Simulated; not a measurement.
# Bands of 1T-PbI₂ bilayer along high-symmetry lines

1T-PbI₂ bilayer; a = 4.554 Å in the plane. These bands were taken from a PBE calculation by the program (a plane-wave cutoff of 420 eV and 12 × 12 × 1 k-points). Zero is the top of the valence band.

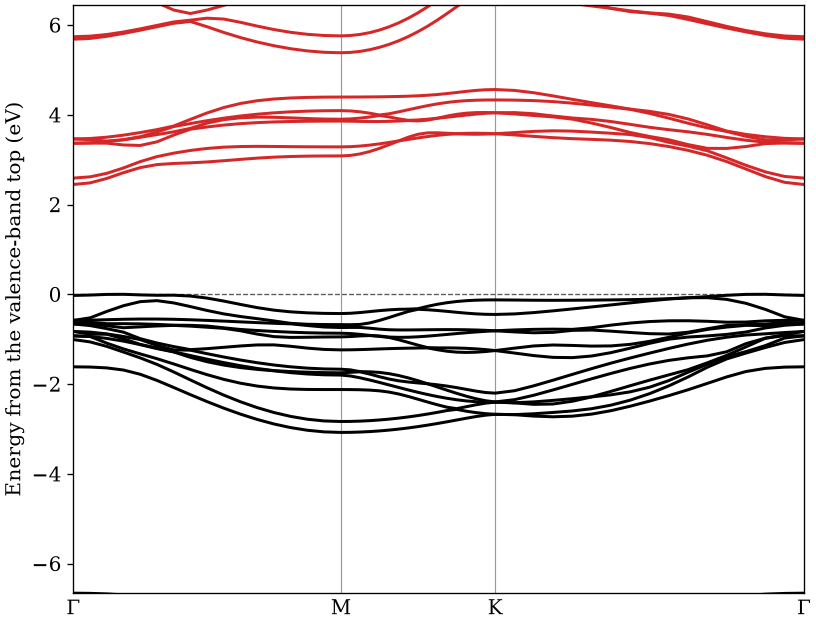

Along this path the valence-band top lies between Γ and K (about 12 % of the way from Γ) and the conduction-band bottom at Γ. The gap between them is 2.45 eV and indirect; the smallest vertical gap is 2.47 eV, at Γ. The top valence bands (12 of them) reach down to −3.1 eV. Gaps from PBE tend to fall short of measured ones, often by a third or more. Spin–orbit coupling is left out.

| point | highest filled (eV) | lowest empty (eV) | difference (eV) |
| --- | --- | --- | --- |
| Γ | −0.03 | 2.45 | 2.47 |
| M | −0.43 | 3.08 | 3.51 |
| K | −0.12 | 3.58 | 3.70 |

The run (SCF, bands and DOS, PBE-D3(BJ), PbI2, 6 atoms, k-mesh 12×12×1, cutoff 420 eV) took 69 s on 4 threads of Intel Xeon at 2.50GHz (Skylake/Cascade Lake), shared host.
